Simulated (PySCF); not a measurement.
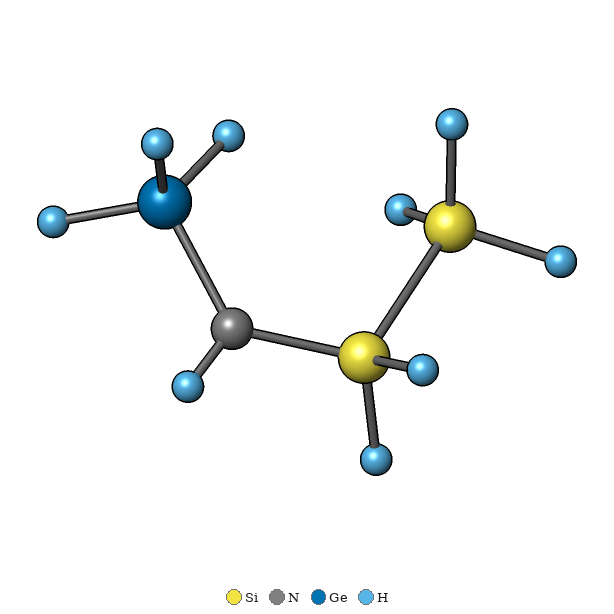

Source: calculation with PySCF.

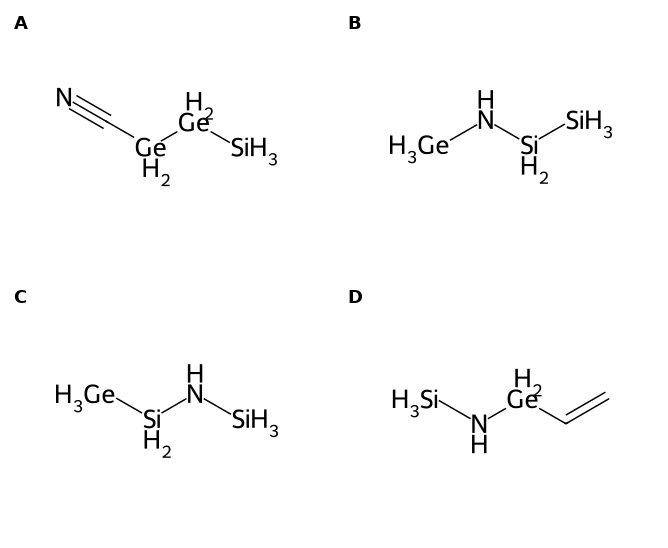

> The first picture shows one of the molecules drawn in the second. Which?

B, `[SiH3][SiH2][NH][GeH3]`.

Time and hardware: 4 timed runs behind this (inputs of 12 to 14 atoms) needed 80 s to 2.3 min of wall time each, on one thread of Arm Neoverse V1. The hosts were shared with other jobs, which can slow a run.
